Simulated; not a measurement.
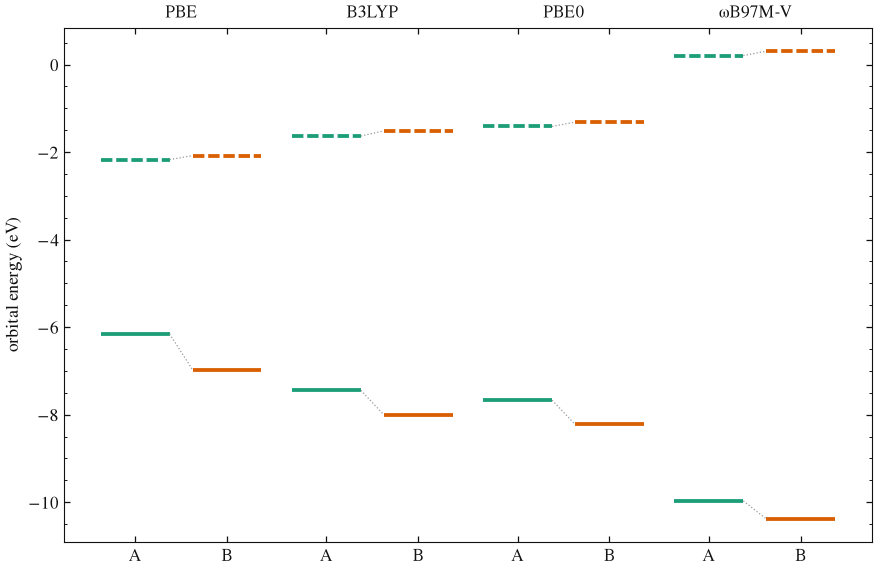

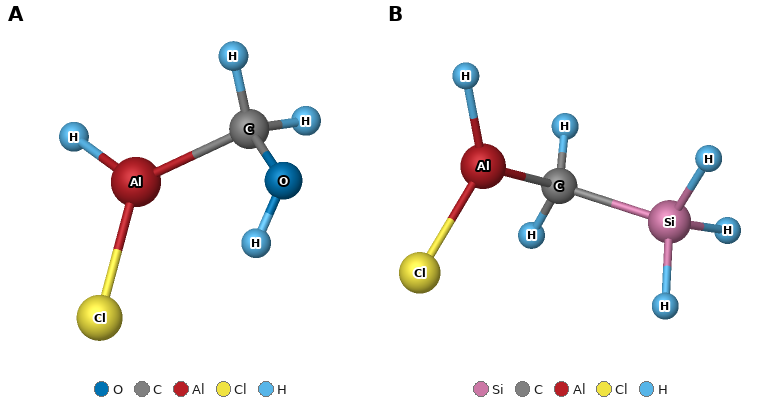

One change: A, CH₄AlClO (SMILES O[CH2][AlH][Cl]), becomes B, CH₆AlClSi (SMILES [SiH3][CH2][AlH][Cl]). OH on C is replaced by SiH₃. HOMO (solid) and LUMO (dashed) computed in def2-TZVPP at PBE0-D4/def2-TZVP geometries, both minima by their frequencies, gas phase. Empty levels above zero depend strongly on the basis.

What does the change do to HOMO and LUMO?

PBE: the HOMO falls by 0.82 eV, the LUMO rises by 0.09 eV, and the separation goes from 3.98 to 4.89 eV. B3LYP: the HOMO falls by 0.56 eV, the LUMO rises by 0.12 eV, and the separation goes from 5.81 to 6.49 eV. PBE0: the HOMO falls by 0.55 eV, the LUMO rises by 0.10 eV, and the separation goes from 6.26 to 6.90 eV. ωB97M-V: the HOMO falls by 0.41 eV, the LUMO rises by 0.10 eV, and the separation goes from 10.18 to 10.69 eV.

Do the functionals agree on the effect?

They agree on the direction for both levels; the HOMO shift lies between −0.82 and −0.41 eV and the LUMO shift between 0.09 and 0.12 eV, while the separations themselves differ by up to 6.2 eV between functionals.

Known limits of this run: one conformer of each flexible molecule.
